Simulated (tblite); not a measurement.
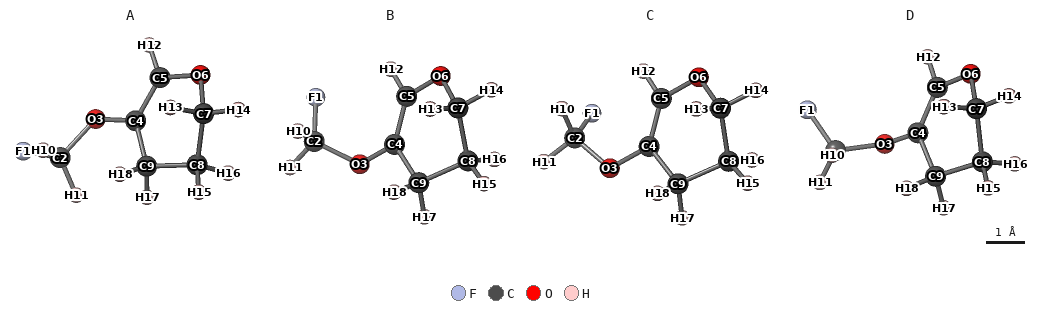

4 geometries from one relaxation of C6H9FO2, in shuffled order. Style: ball-and-stick. Shown at a tilt.

Theory: tblite, GFN2-xTB geometry optimisation, gas phase. 

> Put them in the order of the run, from the start to the converged end.

A, D, B, C. They are steps 0, 74, 134, 171, at +0.843 eV, +0.201 eV, +0.073 eV relative to the last. After 171 geometry steps the energy has fallen by 0.843 eV. H11 moves most after the best rigid fit: 1.76 Å. Largest moves by element: H 1.76 Å, F 1.70 Å, O 1.42 Å, C 0.77 Å. Some distances before and after: C2–O3 1.423 → 1.362 Å, C4–C9 1.453 → 1.502 Å, C5–O6 1.412 → 1.365 Å, F1–C2 1.415 → 1.378 Å. Among the angles between lasting bonds that change: O3–C4–C5 114.2° → 124.9°, O6–C5–H12 120.3° → 110.7°, O3–C4–C9 120.8° → 112.5°. Among other motions, torsion angles change about O3–C4 by about 145°, C2–O3 by about 110°.

Cost: the GFN2-xTB geometry optimisation behind this (18 atoms in its input) took 2 s (wall time) on one thread of Arm Neoverse N1, with a peak memory of 0.18 GiB. The host was shared with other jobs.
